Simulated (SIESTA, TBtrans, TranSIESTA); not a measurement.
# 7 atomic layers of Si(001) between NiSi2(001) leads (relaxed at zero bias, lead layers held): electron transport, part 4 of 4

Aim: how much does the transmission of 7 atomic layers of Si(001) between NiSi2(001) leads (relaxed at zero bias, lead layers held) hang on the level of theory, and what does each level cost? The current runs along the third cell vector; the first and last atoms are layers of the leads.

SIESTA 5.4.2, TranSIESTA 5.4.2 and TBtrans 5.4.2; PBE, numerical atomic orbitals (DZP), PseudoDojo norm-conserving files converted to PSML; other levels are named step by step (the session's first sound run).

So far, transmission at the Fermi level: step 5 (T(E) at 0 V) 0.127; step 7 (case periodic cell) 0.135; step 9 (case basis SZP, periodic cell) 0.140; step 11 (LDA PseudoDojo norm-conserving, case functional LDA, periodic …) 0.139.

## Step 13: T(E) at 0 V (run 2)

This step: PBE, numerical atomic orbitals (DZP), PseudoDojo norm-conserving files converted to PSML; Hamiltonian of the periodic cell between leads' self-energies (TBtrans 5.4.2).

The input, TBT.fdf:

```
TS.Voltage 0 eV
TBT.HS DEV.TSHS
%block TBT.k
  28 0 0 0.0
  0 28 0 0.0
  0 0 1 0.0
%endblock TBT.k
%block TBT.Contour.line
  from -0.62 eV to 0.62 eV
  delta 0.04 eV
  method mid-rule
%endblock TBT.Contour.line
TBT.T.Bulk true
TBT.DOS.Gf true
TBT.T.Eig 0
TBT.Elecs.Eta 0.0001 eV
%include DEV.fdf
```

Started as:

```sh
$ OMP_NUM_THREADS=1 mpirun -n 8 tbtrans TBT.fdf > dense.tbt0.out
```

Output:

```text
[set-up: chosen lines alone; mixer, timer, moment and ruler lines and repeats of a warning are left out throughout]
                           *  WELCOME TO TBtrans  *
reinit: Reading from file TBT.fdf
reinit: System Label: DEV
tbt: Number of transport k-points = 394
tbt: Electronic temperature (reference)             =  300.0000 K
tbt: No applied bias
tbt:           >> Electrodes <<
tbt: >> Left
tbt:   Chemical shift                               =    0.000000 eV
tbt:   Electronic temperature                       =  300.000000 K
[...]
tbt:   Chemical shift                               =    0.000000 eV
tbt:   Electronic temperature                       =  300.000000 K
tbt:   Electrode self-energy imaginary Eta          =  0.1000E-03 eV
ts:              >> TBtrans contour <<
 Left principal cell is perfect!
 Right principal cell is perfect!
Region (21): [A]-device
  [ 13 -- 33 ]
  [ 1 -- 12 ]
  [ 13 -- 19 ]
  [ 34 -- 45 ]
Region (3): [TRI] device region
tbt: [memory] sum of electrode and sparse: 25.407 MB
tbt: Estimated file size of DEV.TBT.nc: 30.771 MB
[...]
Currents (ensure entire Fermi function window):
Left -> Right, V [V] / I [A]:  0.00000     V /  0.00000     A
Left -> Right, V [V] / P [W]:  0.00000     V /  0.00000     W
```

It took 11 min on 8 MPI ranks of Arm Neoverse V2, shared host; peak memory 0.57 GiB.

One spin. The transmission by energy, zero at the Fermi level:

| energy (eV) | transmission |
| --- | --- |
| -0.600 | 0.117 |
| -0.560 | 0.124 |
| -0.480 | 0.101 |
| -0.320 | 0.0938 |
| -0.200 | 0.114 |
| -0.080 | 0.129 |
| -0.040 | 0.141 |
| 0.000 | 0.134 |
| 0.080 | 0.131 |
| 0.200 | 0.144 |
| 0.320 | 0.158 |
| 0.480 | 0.199 |
| 0.600 | 0.228 |

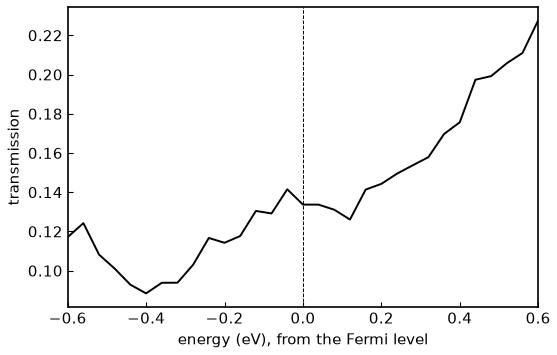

Transmission against energy.

The conductance is 0.135 G0, 3.4 % under that of the case PBE, DZP. Per area that is a resistance of 0.0142 Ω µm², or 12.3 fΩ m² once the contact resistance of the lead's 1.037 channels (thermal mean) is taken off.

## Step 14: Levels compared

This step: transmission of one junction over levels of basis, functional and code, with cost (SIESTA post-processed).

The levels are set side by side. They share one geometry, unless a row names other leads, so they differ by the settings that each row names.

Times from shared hosts. Ladder, by row:

| level | program | T at E_F, sum over listed spins | conductance (G0) | r.m.s. of T(E) from the first row | core-minutes, all zero-bias steps |
| --- | --- | --- | --- | --- | --- |
| PBE, DZP | TBtrans | 0.1271 | 0.1394 | 0 | 154.1 |
| periodic cell | TBtrans | 0.1354 | 0.1392 | 0.006411 | 69.01 |
| basis SZP, periodic cell | TBtrans | 0.1397 | 0.1301 | 0.02614 | 27.37 |
| functional LDA, periodic cell | TBtrans | 0.1392 | 0.136 | 0.01467 | 70.11 |
| periodic cell, transverse k mesh 28×28 | TBtrans | 0.1337 | 0.1347 | 0.01601 | 137 |

1e-10 stands for smaller values and for energies where a level's lead has no channel. The transmission by energy, zero at the Fermi level:

| energy (eV) | PBE, DZP | periodic cell | basis SZP, periodic cell | functional LDA, periodic cell | periodic cell, transverse k mesh … |
| --- | --- | --- | --- | --- | --- |
| -0.600 | 0.113 | 0.111 | 0.0927 | 0.123 | 0.117 |
| -0.400 | 0.0812 | 0.0796 | 0.0658 | 0.0765 | 0.0884 |
| -0.360 | 0.104 | 0.101 | 0.0785 | 0.107 | 0.0938 |
| -0.200 | 0.107 | 0.115 | 0.0867 | 0.138 | 0.114 |
| -0.080 | 0.158 | 0.160 | 0.0880 | 0.155 | 0.129 |
| 0.000 | 0.127 | 0.135 | 0.140 | 0.139 | 0.134 |
| 0.080 | 0.147 | 0.133 | 0.135 | 0.125 | 0.131 |
| 0.160 | 0.139 | 0.150 | 0.1000 | 0.149 | 0.141 |
| 0.200 | 0.128 | 0.125 | 0.124 | 0.123 | 0.144 |
| 0.400 | 0.185 | 0.185 | 0.166 | 0.189 | 0.176 |
| 0.600 | 0.251 | 0.249 | 0.229 | 0.261 | 0.228 |

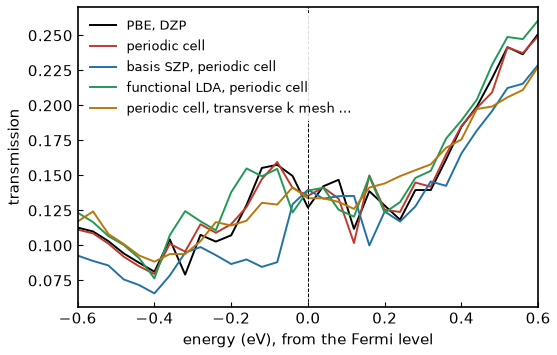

Transmission, plotted against energy.

## Step 15: Outcome

```yaml
conductance_pbe_dzp: 0.139 G₀
conductance_periodic_cell: 0.139 G₀
conductance_basis_szp_periodic_cell: 0.130 G₀
conductance_functional_lda_periodic_cell: 0.136 G₀
conductance_periodic_cell_transverse_k_mesh_28x28: 0.135 G₀
largest_force_component_left_on_a_free_atom_in_the_relaxation_shown_at_its_settings: 0.0675 eV/Å
```

In words: The conductance is 0.139 G0 by PBE, DZP and spans 0.130 (basis SZP, periodic cell) to 0.139 G0 (PBE, DZP) over the 5 levels of the ladder counted here; side tests aren't counted. So the choice hardly matters here. In the case PBE, DZP the junction passes 14 % of what the lead's channels allow. Among rungs that give a conductance the cost spans 27 to 154 core-minutes on shared hosts, where costs within about 30 % count as alike and the number of cycles enters too; among the ladder's rungs the cheapest within 10 % of the conductance by PBE, DZP is basis SZP, periodic cell, a match at the Fermi level that need not hold over the whole curve. In the case basis SZP, periodic cell T(E) doesn't run one way near the Fermi level; it lies from 0.088 to 0.14 within 0.08 eV. T(E) is not on one transverse mesh throughout (14×14 and 28×28), so differences between cases hold the meshes' errors too. TranSIESTA warns that the electrodes have fewer than the 20 k-points along the current that it recommends. The first level has open boundaries; rungs on a periodic cell are best compared with each other, since against an open run the change of boundary enters too. The barrier is strained to the lead's lattice, with one termination and registry; semilocal functionals give it too small a gap. Of the session's 17 records, 4 are not shown: repeated electrode runs and relaxations, cycles of the same form as earlier ones, some side tests of settings, or summaries that rest on unsound runs.

[Logs are printed without paths, hosts, clocks, repeated set-up lines and the standing remarks that a program may print on its own settings, such as how far it seeks lower states.]

[Hosts, paths, dates, database ids (printed as entryN), source tags and the programs' standing remarks are cut or masked in the printed files.]

[The hand estimate by Mott's formula is printed only where it lies within 25 % of the full integral.]
